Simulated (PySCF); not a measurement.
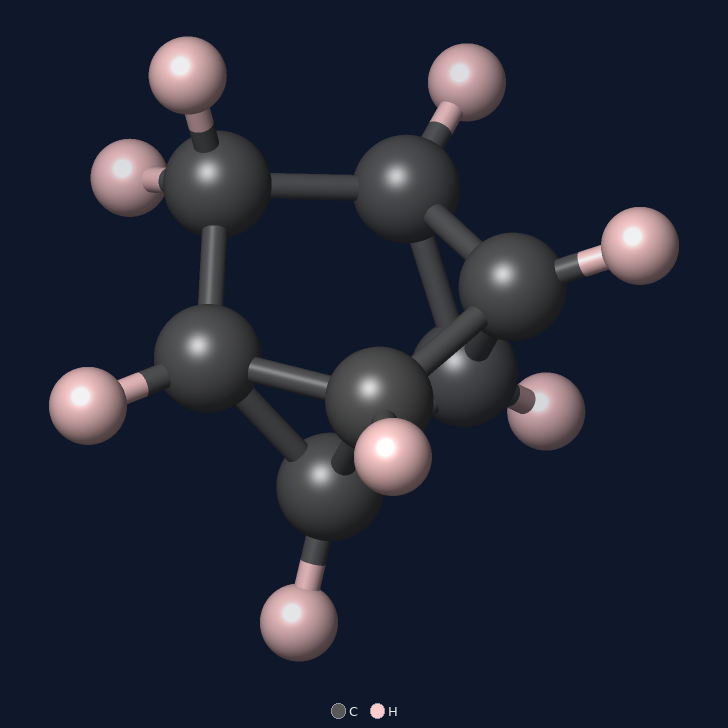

Rendered structure (ball-and-stick style).

The computed structure is the end point of a PBE0-D3(BJ)/def2-SVP optimisation. No frequency run is at hand to confirm it as a minimum.

Which formula does it have?

Answer. C₇H₈, 15 atoms: 7 carbon and 8 hydrogen.

Describe its rings.

Answer. Independent rings (smallest set): 2 of 3 members, 1 of 4 members, 1 of 5 members.

Timing: the PBE0-D3(BJ)/def2-SVP geometry optimisation behind this (15 atoms in its input) took 46 s (wall time) on one thread (processor not recorded).
